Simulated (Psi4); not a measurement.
**Run report: C₂H₆, molecular dynamics (part 1 of 2)**

System: C₂H₆, SMILES CC.
Method: M06-2X/def2-SVP, RKS (Psi4 1.11).

The geometry comes from this level: PBE0-D4/def2-TZVP.

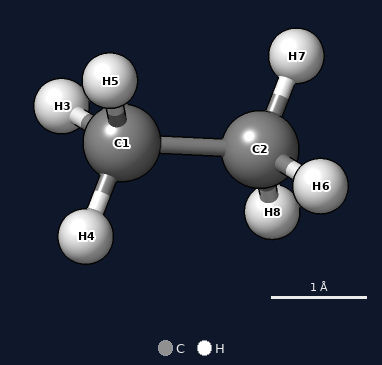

*The structure as given in the input (ball-and-stick view, seen at a tilt; atoms are numbered from 1 in the order of the input).*

Bond lengths as drawn: C–C 1.52 Å and C–H 1.09 Å.

Input file (run_ase.py):
```python
import numpy as np
from ase.calculators.psi4 import Psi4
from ase.io import read
from ase import units
from ase.md.velocitydistribution import MaxwellBoltzmannDistribution, Stationary
from ase.md.verlet import VelocityVerlet

atoms = read('c2h6.xyz')
calc = Psi4(atoms=atoms, method='m06-2x', basis='def2-SVP', memory='1600MB', num_threads=1, charge=0, multiplicity=1, label='psi4-calc')
atoms.calc = calc

MaxwellBoltzmannDistribution(atoms, temperature_K=300.0, rng=np.random.default_rng(318))
Stationary(atoms)
dyn = VelocityVerlet(atoms, 1.0 * units.fs)
def show():
    ep, ek = atoms.get_potential_energy(), atoms.get_kinetic_energy()
    print(f'step {dyn.nsteps:3d}  Epot {ep:14.6f}  Ekin {ek:9.6f}  Etot {ep + ek:14.6f} eV  T {atoms.get_temperature():7.1f} K')
dyn.attach(show)
dyn.run(25)
```

File c2h6.xyz:
```
8
C2H6
C     -0.326800     0.132200    -0.672500
C      0.326800    -0.132200     0.672500
H      0.070500    -0.529600    -1.445900
H     -1.407100    -0.025700    -0.629000
H     -0.158600     1.160200    -1.002400
H     -0.070400     0.529600     1.445900
H      1.407100     0.025600     0.628900
H      0.158500    -1.160100     1.002500
```

Machine: 1 thread of AMD EPYC (Zen 5), 176 GiB of memory available, shared host.

Command:
```bash
python run_ase.py
```

Log:
```
gradient() will perform analytic gradient computation.

   => Loading Basis Set <=

    Name: DEF2-SVP
    Role: ORBITAL
    Keyword: BASIS

         ---------------------------------------------------------
                                   SCF
                              RKS Reference
                        1 Threads,   1525 MiB Core
         ---------------------------------------------------------

  ==> Geometry <==

    Molecular point group: c1
    Full point group: C1

    Geometry (in Angstrom), charge = 0, multiplicity = 1:

       Center              X                  Y                   Z               Mass
    ------------   -----------------  -----------------  -----------------  -----------------
         C           -0.253524758495     0.117582667210    -0.695131205638    12.000000000000
         C            0.265134459618    -0.122625764277     0.692190705652    12.000000000000
         H            0.036023883811    -0.700882520395    -1.408944718472     1.007825032230
         H           -1.347460068998     0.113831760021    -0.667693886656     1.007825032230
         H            0.026936003049     1.134462103064    -1.053856175712     1.007825032230
         H           -0.209631832050     0.652570662304     1.317382868342     1.007825032230
         H            1.358612660543    -0.022936116586     0.729612913243     1.007825032230
         H           -0.002715368677    -1.116998595613     1.118511028822     1.007825032230

  Running in c1 symmetry.

  Rotational constants: A =      2.59436  B =      0.68845  C =      0.68185 [cm^-1]
  Rotational constants: A =  77776.85812  B =  20639.15482  C =  20441.39479 [MHz]
  Nuclear repulsion =   42.290022497559164

  Charge       = 0
  Multiplicity = 1
  Electrons    = 18
  Nalpha       = 9
  Nbeta        = 9

  ==> Algorithm <==

  SCF Algorithm Type is DF.
  DIIS enabled.
  MOM disabled.
  Fractional occupation disabled.
  Guess Type is SAD.
  Energy threshold   = 1.00e-08
  Density threshold  = 1.00e-08
  Integral threshold = 1.00e-12

  ==> Primary Basis <==

  Basis Set: DEF2-SVP
    Blend: DEF2-SVP
    Number of shells: 30
    Number of basis functions: 58
    Number of Cartesian functions: 60
    Spherical Harmonics?: true
    Max angular momentum: 2

  ==> DFT Potential <==

   => LibXC <=

    Version 7.1.2

   => Composite Functional: M06-2X <=

    Deriv               =              1
    GGA                 =           TRUE
    Meta                =           TRUE

    Exchange Hybrid     =           TRUE
    MP2 Hybrid          =          FALSE

   => Exchange Functionals <=

    1.0000   XC_HYB_MGGA_X_M06_2X

   => Exact (HF) Exchange <=

    0.5400               HF

   => Correlation Functionals <=

    1.0000   XC_MGGA_C_M06_2X

   => LibXC Density Thresholds  <==

    XC_MGGA_C_M06_2X:  1.00E-12
    XC_HYB_MGGA_X_M06_2X:  1.00E-15

   => Molecular Quadrature <=

    Radial Scheme          =       TREUTLER
    Pruning Scheme         =           NONE
    Nuclear Scheme         =       TREUTLER

    Blocking Scheme        =         OCTREE
    BS radius alpha        =              1
    Pruning alpha          =              1
    Radial Points          =             75
    Spherical Points       =            302
    Total Points           =         173051
    Total Blocks           =           1364
    Max Points             =            256
    Max Functions          =             58
    Weights Tolerance      =       1.00E-15

   => Loading Basis Set <=

    Name: (DEF2-SVP AUX)
    Role: JKFIT
    Keyword: DF_BASIS_SCF

  ==> Integral Setup <==

  DFHelper Memory: AOs need 0.008 GiB; user supplied 0.417 GiB.
  SCF_SUBTYPE=INCORE selected. In-core MEM_DF algorithm will be used.
  Using in-core AOs.

  ==> MemDFJK: Density-Fitted J/K Matrices <==

    J tasked:                   Yes
    K tasked:                   Yes
    wK tasked:                   No
    Memory [MiB]:               427
    Algorithm:                 Core
    Schwarz Cutoff:           1E-12
    Mask sparsity (%):       0.0000
    Fitting Condition:        1E-10

   => Auxiliary Basis Set <=

  Basis Set: (DEF2-SVP AUX)
    Blend: DEF2-UNIVERSAL-JKFIT
    Number of shells: 86
    Number of basis functions: 258
    Number of Cartesian functions: 298
    Spherical Harmonics?: true
    Max angular momentum: 4

  Cached 100.0% of DFT collocation blocks in 0.701 [GiB].

  Minimum eigenvalue in the overlap matrix is 4.1197975681E-03.
  Reciprocal condition number of the overlap matrix is 7.0190972213E-04.
    Using symmetric orthogonalization.

  ==> Pre-Iterations <==

  SCF Guess: Superposition of Atomic Densities via on-the-fly atomic UHF (no occupation information).

   -------------------------
    Irrep   Nso     Nmo
   -------------------------
     A         58      58
   -------------------------
    Total      58      58
   -------------------------

  ==> Iterations <==

                           Total Energy        Delta E     RMS |[F,P]|

   @DF-RKS iter SAD:   -79.24457181523164   -7.92446e+01   0.00000e+00
   @DF-RKS iter   1:   -79.52256924137663   -2.77997e-01   9.93371e-03 DIIS/ADIIS
   @DF-RKS iter   2:   -79.56562824380666   -4.30590e-02   8.77535e-03 DIIS/ADIIS
   @DF-RKS iter   3:   -79.70669863582785   -1.41070e-01   3.18978e-04 DIIS/ADIIS
   @DF-RKS iter   4:   -79.70690587116411   -2.07235e-04   6.05091e-05 DIIS
   @DF-RKS iter   5:   -79.70691357806467   -7.70690e-06   1.19103e-05 DIIS
   @DF-RKS iter   6:   -79.70691380910111   -2.31036e-07   5.09618e-06 DIIS
   @DF-RKS iter   7:   -79.70691385356990   -4.44688e-08   8.07710e-07 DIIS
   @DF-RKS iter   8:   -79.70691385494862   -1.37872e-09   5.60020e-08 DIIS
   @DF-RKS iter   9:   -79.70691385495493   -6.30962e-12   1.26098e-08 DIIS
   @DF-RKS iter  10:   -79.70691385495516   -2.27374e-13   8.04617e-10 DIIS
  Energy and wave function converged.

  ==> Post-Iterations <==

   Electrons on quadrature grid:
      Ntotal   =   18.0000017042 ; deviation = 1.704e-06

    Orbital Energies [Eh]
    ---------------------

    Doubly Occupied:

       1A    -10.541619     2A    -10.540346     3A     -0.841720
       4A     -0.680905     5A     -0.504335     6A     -0.499533
       7A     -0.428732     8A     -0.396421     9A     -0.392686

    Virtual:

      10A      0.103802    11A      0.155259    12A      0.163213
      13A      0.166994    14A      0.197388    15A      0.199472
      16A      0.285995    17A      0.459104    18A      0.465010
      19A      0.477028    20A      0.549204    21A      0.578306
      22A      0.692947    23A      0.699472    24A      0.738970
      25A      0.741620    26A      0.743055    27A      0.749259
      28A      0.751065    29A      0.816616    30A      0.989245
      31A      1.162661    32A      1.176256    33A      1.422363
      34A      1.444655    35A      1.578446    36A      1.586084
      37A      1.779105    38A      1.800580    39A      1.819268
      40A      1.830631    41A      1.833224    42A      1.854876
      43A      1.891105    44A      1.896865    45A      2.051638
      46A      2.085072    47A      2.233270    48A      2.351600
      49A      2.393172    50A      2.430614    51A      2.553636
      52A      2.590023    53A      2.648126    54A      2.856251
      55A      2.932119    56A      2.953973    57A      2.996076
      58A      3.047451

    Final Occupation by Irrep:
              A
    DOCC [     9 ]
    NA   [     9 ]
    NB   [     9 ]

  @DF-RKS Final Energy:   -79.70691385495516

   => Energetics <=

    Nuclear Repulsion Energy =             42.2900224975591641
    One-Electron Energy =                -189.2282862709003268
    Two-Electron Energy =                  73.4995612923468826
    DFT Exchange-Correlation Energy =      -6.2682113739608747
    Empirical Dispersion Energy =           0.0000000000000000
    VV10 Nonlocal Energy =                  0.0000000000000000
    Total Energy =                        -79.7069138549551610

Computation Completed

Properties will be evaluated at   0.000000,   0.000000,   0.000000 [a0]

Properties computed using the SCF density matrix

 Multipole Moments:

 ------------------------------------------------------------------------------------
     Multipole            Electronic (a.u.)      Nuclear  (a.u.)        Total (a.u.)
 ------------------------------------------------------------------------------------

 L = 1.  Multiply by 2.5417464519 to convert [e a0] to [Debye]
 Dipole X            :          0.1056610           -0.1295908           -0.0239299
 Dipole Y            :         -0.0458655            0.0562925            0.0104270
 Dipole Z            :         -0.0202605            0.0328227            0.0125622
 Magnitude           :                                                    0.0289684

 ------------------------------------------------------------------------------------

	total time  =          5 seconds =       0.08 minutes

         ------------------------------------------------------------
                                   SCF GRAD
         ------------------------------------------------------------

  ==> Geometry <==

    Molecular point group: c1
    Full point group: C1

    Geometry (in Angstrom), charge = 0, multiplicity = 1:

       Center              X                  Y                   Z               Mass
    ------------   -----------------  -----------------  -----------------  -----------------
         C           -0.253524758495     0.117582667210    -0.695131205638    12.000000000000
         C            0.265134459618    -0.122625764277     0.692190705652    12.000000000000
         H            0.036023883811    -0.700882520395    -1.408944718472     1.007825032230
         H           -1.347460068998     0.113831760021    -0.667693886656     1.007825032230
         H            0.026936003049     1.134462103064    -1.053856175712     1.007825032230
         H           -0.209631832050     0.652570662304     1.317382868342     1.007825032230
         H            1.358612660543    -0.022936116586     0.729612913243     1.007825032230
         H           -0.002715368677    -1.116998595613     1.118511028822     1.007825032230

  Nuclear repulsion =   42.290022497559164

  ==> Basis Set <==

  Basis Set: DEF2-SVP
    Blend: DEF2-SVP
    Number of shells: 30
    Number of basis functions: 58
    Number of Cartesian functions: 60
    Spherical Harmonics?: true
    Max angular momentum: 2

  ==> DFJKGrad: Density-Fitted SCF Gradients <==

    Gradient:                    1
    J tasked:                  Yes
    K tasked:                  Yes
    wK tasked:                  No
    Integrals threads:           1
    Memory [MiB]:             1144
    Schwarz Cutoff:          1E-12
    Fitting Condition:       1E-10

   => Auxiliary Basis Set <=

  Basis Set: (DEF2-SVP AUX)
    Blend: DEF2-UNIVERSAL-JKFIT
    Number of shells: 86
    Number of basis functions: 258
    Number of Cartesian functions: 298
    Spherical Harmonics?: true
    Max angular momentum: 4

  ==> DFT Potential <==

   => LibXC <=

    Version 7.1.2

   => Composite Functional: M06-2X <=

    Deriv               =              1
    GGA                 =           TRUE
    Meta                =           TRUE

    Exchange Hybrid     =           TRUE
    MP2 Hybrid          =          FALSE

   => Exchange Functionals <=

    1.0000   XC_HYB_MGGA_X_M06_2X

   => Exact (HF) Exchange <=

    0.5400               HF

   => Correlation Functionals <=

    1.0000   XC_MGGA_C_M06_2X

   => LibXC Density Thresholds  <==

    XC_MGGA_C_M06_2X:  1.00E-12
    XC_HYB_MGGA_X_M06_2X:  1.00E-15

   => Molecular Quadrature <=

    Radial Scheme          =       TREUTLER
    Pruning Scheme         =           NONE
    Nuclear Scheme         =       TREUTLER

    Blocking Scheme        =         OCTREE
    BS radius alpha        =              1
    Pruning alpha          =              1
    Radial Points          =             75
    Spherical Points       =            302
    Total Points           =         173051
    Total Blocks           =           1364
    Max Points             =            256
    Max Functions          =             58
    Weights Tolerance      =       1.00E-15

  -Total Gradient:
     Atom            X                  Y                   Z
    ------   -----------------  -----------------  -----------------
       1        0.005510701902     0.008386527743     0.018881790523
       2        0.000937629228     0.000694905951    -0.013296412163
       3       -0.000584242120    -0.016459481329    -0.005656083089
       4        0.005039489653     0.000710892020     0.002127895791
       5       -0.002456778160     0.012431843140     0.001783028029
       6       -0.007653877131     0.003555014998    -0.006683606404
       7        0.000096924322    -0.000956154048    -0.003401340901
       8       -0.001083531764    -0.008396773727     0.006196804626

	total time  =          1 seconds =       0.02 minutes
```

Trajectory as extended XYZ (Å, eV, eV/Å), 26 frames, from step=0 to step=25:
```
8
Properties=species:S:1:pos:R:3:forces:R:3 step=0 energy=-2169.02600
C    -0.3268    0.1322   -0.6725    0.0382  -0.0157   0.0762
C     0.3268   -0.1322    0.6725   -0.0382   0.0163  -0.0772
H     0.0705   -0.5296   -1.4459    0.0857  -0.1407  -0.1646
H    -1.4071   -0.0257   -0.6290   -0.2300  -0.0361   0.0077
H    -0.1586    1.1602   -1.0024    0.0313   0.2199  -0.0678
H    -0.0704    0.5296    1.4459   -0.0860   0.1420   0.1652
H     1.4071    0.0256    0.6289    0.2303   0.0362  -0.0075
H     0.1585   -1.1601    1.0025   -0.0313  -0.2218   0.0679
8
Properties=species:S:1:pos:R:3:forces:R:3 step=1 energy=-2169.00977
C    -0.3284    0.1317   -0.6774    0.7981  -0.0956  -0.0244
C     0.3282   -0.1275    0.6800   -0.4728  -0.5382  -0.4657
H     0.0813   -0.5645   -1.4376   -0.1008   0.3438   0.1254
H    -1.3989   -0.0137   -0.6546   -0.6541  -0.1406   0.1144
H    -0.1544    1.1680   -0.9951    0.0765  -0.0174  -0.1777
H    -0.0775    0.5213    1.4544   -0.0426   0.2410   0.2518
H     1.4059    0.0092    0.6146    0.3450   0.1241   0.0847
H     0.1466   -1.1699    0.9865    0.0486   0.0756   0.0904
8
Properties=species:S:1:pos:R:3:forces:R:3 step=2 energy=-2168.96843
C    -0.3294    0.1311   -0.6822    1.2520  -0.1366  -0.0384
C     0.3292   -0.1233    0.6872   -0.7705  -0.9636  -0.7562
H     0.0912   -0.5961   -1.4280   -0.2498   0.7409   0.3193
H    -1.3970   -0.0031   -0.6791   -0.8235  -0.1996   0.1951
H    -0.1494    1.1757   -0.9895    0.1035  -0.2491  -0.2602
H    -0.0850    0.5154    1.4653    0.0433   0.2624   0.2441
H     1.4081   -0.0061    0.6012    0.3094   0.1873   0.1812
H     0.1351   -1.1789    0.9714    0.1308   0.3457   0.1181
8
Properties=species:S:1:pos:R:3:forces:R:3 step=3 energy=-2168.92594
C    -0.3294    0.1304   -0.6871    1.2587  -0.1273   0.0779
C     0.3296   -0.1198    0.6937   -0.9148  -1.1759  -0.9489
H     0.0987   -0.6206   -1.4154   -0.3190   0.9737   0.3608
H    -1.4029    0.0056   -0.7018   -0.6417  -0.2037   0.2596
H    -0.1434    1.1809   -0.9863    0.1213  -0.4207  -0.3265
H    -0.0920    0.5119    1.4785    0.1656   0.2077   0.1388
H     1.4132   -0.0195    0.5895    0.1353   0.2320   0.2825
H     0.1249   -1.1846    0.9573    0.1910   0.5102   0.1692
8
Properties=species:S:1:pos:R:3:forces:R:3 step=4 energy=-2168.89321
C    -0.3284    0.1296   -0.6920    0.8874  -0.0615   0.3225
C     0.3292   -0.1172    0.6995   -0.9368  -1.1653  -1.0714
H     0.1031   -0.6358   -1.3994   -0.2969   1.0026   0.2435
H    -1.4150    0.0123   -0.7219   -0.1979  -0.1743   0.3174
H    -0.1363    1.1822   -0.9863    0.1399  -0.4965  -0.3811
H    -0.0975    0.5105    1.4930    0.2994   0.1092  -0.0292
H     1.4196   -0.0307    0.5804   -0.1042   0.2677   0.3744
H     0.1165   -1.1854    0.9450    0.2138   0.5273   0.2441
```

The Psi4 run behind this (8 atoms in its input) took 2.6 min on one thread of AMD EPYC 9R45 (Zen 5). The machine was shared, so the time is rough.
